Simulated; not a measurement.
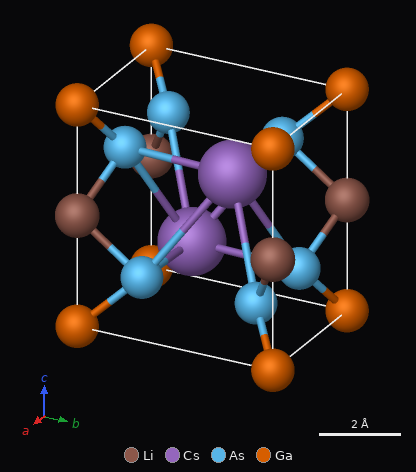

Ball-and-stick representation of a periodic structure, projected slightly off an axis. The parallelepiped is the simulation cell.

```xyz
10
Lattice="3.4452 5.9673 0.0000 -3.4452 5.9673 0.0000 0.0000 0.0000 5.6081" Properties=species:S:1:pos:R:3 pbc="T T T"
Li    0.0000    0.0000    2.8040
Cs    0.0000    3.9778    1.5136
Cs   -0.0003    7.9562    4.0945
As   -0.0014    1.6589    4.2722
As    2.0093    5.1367    4.2722
As   -2.0079    5.1391    4.2722
As   -2.0079    6.7956    1.3358
As   -0.0014   10.2757    1.3358
As    2.0093    6.7980    1.3358
Ga    0.0000    0.0000    0.0000
```

Calculation details: DFT, PAW plane waves, r2SCAN; an energy cutoff of 500 eV, a 6×6×6 k-point grid, Gaussian smearing of 0.02 eV, no spin polarisation. The pressure of the cell is 23 GPa.

### What net charge does each kind of atom have (Bader)?

Cs +0.67 e; Li +0.79 e; Ga +0.43 e; As -0.43 e.

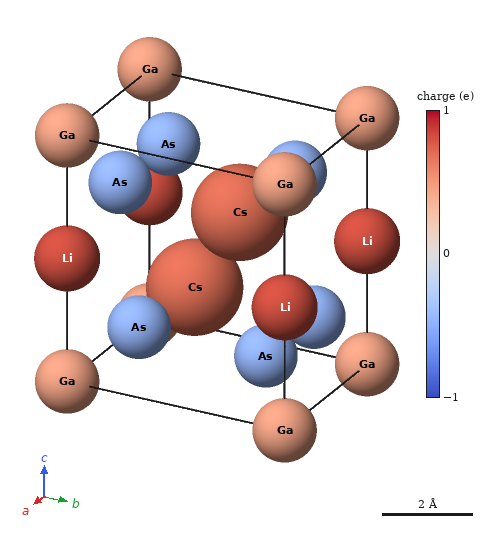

The atoms coloured by those charges.

Where the cell comes from: a generated cell, made by putting these elements into a known structure type (the compound may or may not exist in this form). No relaxation was applied. A calculation with the program used it as input.

At this level of theory the cell isn't at rest (compressed, at 23 GPa and force components up to 5.2 eV/Å), so its distances can differ from those at equilibrium, the more so the softer the solid.

The run behind this (10 atoms in its input) took 4.8 min of wall time on one thread of Arm Neoverse V1, with a peak memory of 1.5 GiB. Command: `dft run input.yaml --threads 1 --pin off --max-ram 2560MiB --backend cpu --events-out ev --progress --plain --runs-dir out`. The host was shared, so the time is rough. The program was a development build.
